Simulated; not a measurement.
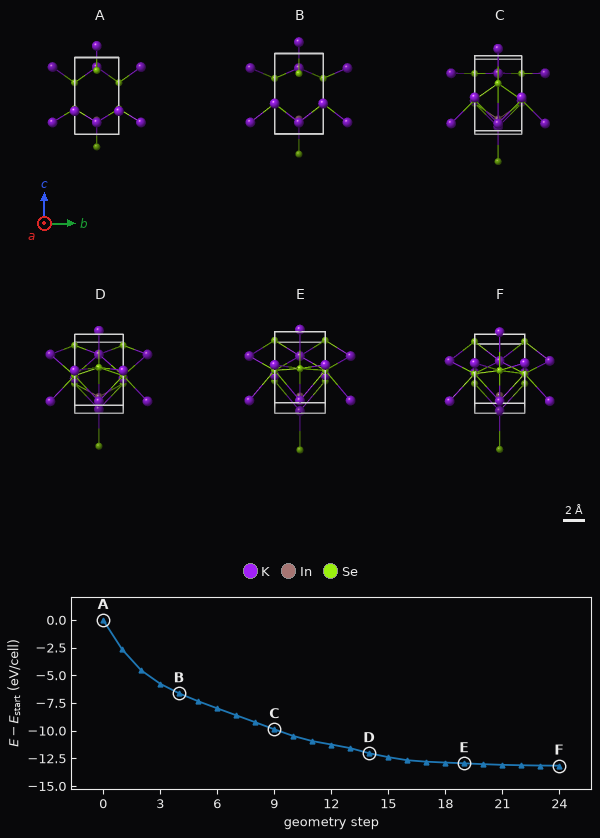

Frames of a relaxation of a crystal of K3InSe3 (built on the Zn3PBr3-6 type type), marked on the history of the run. Style: ball-and-stick. Shown: the cell of the calculation, along the a axis.

Method: DFT, PBEsol, plane waves, PAW. (plane-wave cutoff 420 eV; k-point mesh 4 × 6 × 4; occupations fermi dirac; smearing width 0.03 eV; no spin polarisation; cell and atoms relaxed; force threshold 0.01 eV/Å; at most 120 steps)

**Describe the path.**

The run was cut off at its time limit before the relaxation converged, so the last structure is only a point on the way. Over 24 geometry steps the energy falls by 13.148 eV per cell of the calculation. Largest force component: 3 eV/Å at the start, 0.12 eV/Å at the end. The pressure goes from 12.49 to 0.11 GPa. The atom that moves furthest relative to the cell is a Se atom (2.43 Å along [1 0 −2]). Largest moves by element: Se 2.43 Å, K 1.95 Å, In 0.23 Å. The drawn cell changes as follows: a 7.106 → 7.618 Å (+7.2 %), b 4.316 → 4.883 Å (+13.2 %), c 7.468 → 6.802 Å (−8.9 %), β 90.6° → 74.9°; the volume changes by +6.7 %. Near-neighbour distances that change, for instance: In–Se 6.092 → 2.998 Å, K–Se 6.282 → 3.234 Å, K–Se 5.223 → 3.092 Å, K–Se 5.329 → 3.418 Å. New bonds form, among them: In–Se (4.36 → 2.90 Å), In–Se (6.09 → 3.00 Å), K–Se (4.73 → 3.69 Å), K–Se (4.94 → 3.74 Å). Bonds break, among them: K–Se (2.81 → 4.68 Å). Bond angles that change, for instance: K–Se–K 118.4° → 68.4°, K–Se–K 107.9° → 74.1°, Se–K–Se 105.2° → 137.4°. The space group stays Pm (No. 6). From step 0 to 4: K and Se atoms move most (0.76 Å), volume +25.5 %, energy −6.620 eV per cell of the calculation. From step 4 to 9: a Se atom moves most (0.93 Å), volume −10.9 %, energy −3.241 eV per cell of the calculation. From step 9 to 14: a Se atom moves most (0.93 Å), volume −8.4 %, energy −2.165 eV per cell of the calculation. From step 14 to 19: a K atom moves most (0.80 Å), volume +2.9 %, energy −0.911 eV per cell of the calculation. From step 19 to 24: a K atom moves most (0.89 Å), volume +1.3 %, energy −0.211 eV per cell of the calculation.

```
step  E − E(0), meV/atom  largest force component, eV/Å  pressure, GPa  volume, Å³/atom
   0                0.00                         2.9692          12.49           32.714
   1             -378.47                         1.5997           7.69           35.583
   2             -647.90                         1.0768           4.07           38.525
   3             -821.11                         0.8136           1.88           40.292
   4             -945.74                         0.6973           0.43           41.048
   5            -1046.98                         0.7307          -0.55           40.943
   6            -1138.43                         0.8279          -1.16           40.178
   7            -1228.14                         0.9625          -1.55           39.067
   8            -1317.65                         1.0393          -1.78           37.898
   9            -1408.76                         1.1199          -1.61           36.580
  10            -1494.74                         1.1156          -0.93           35.425
  11            -1561.10                         1.0082          -0.02           34.625
  12            -1605.36                         0.7340           0.48           34.279
  13            -1651.85                         0.4350           0.72           33.891
  14            -1718.04                         0.4935           0.87           33.496
  15            -1768.18                         0.5164           0.53           33.576
  16            -1808.16                         0.3078           0.14           33.919
  17            -1826.92                         0.2476          -0.02           34.216
  18            -1838.06                         0.2509          -0.14           34.460
  19            -1848.22                         0.2811          -0.12           34.454
  20            -1858.94                         0.2741          -0.04           34.352
  21            -1867.64                         0.1433           0.01           34.318
  22            -1872.97                         0.0787           0.04           34.475
  23            -1876.70                         0.0707           0.07           34.611
  24            -1878.34                         0.1223           0.11           34.903
```

Limits of the set-up: layers or molecules are held without a dispersion correction, so their spacing is unreliable.

Time and hardware: the PBEsol relaxation behind this (7 atoms in its input) was stopped at its time limit after 5.7 min of wall time on 4 threads of Arm Neoverse V1, with a peak memory of 0.77 GiB. Command: `dft run input.yaml --threads 4 --pin off --max-ram 4608MiB --backend cpu --events-out ev --progress --plain --runs-dir out`. The host was shared, and the program was a development build.
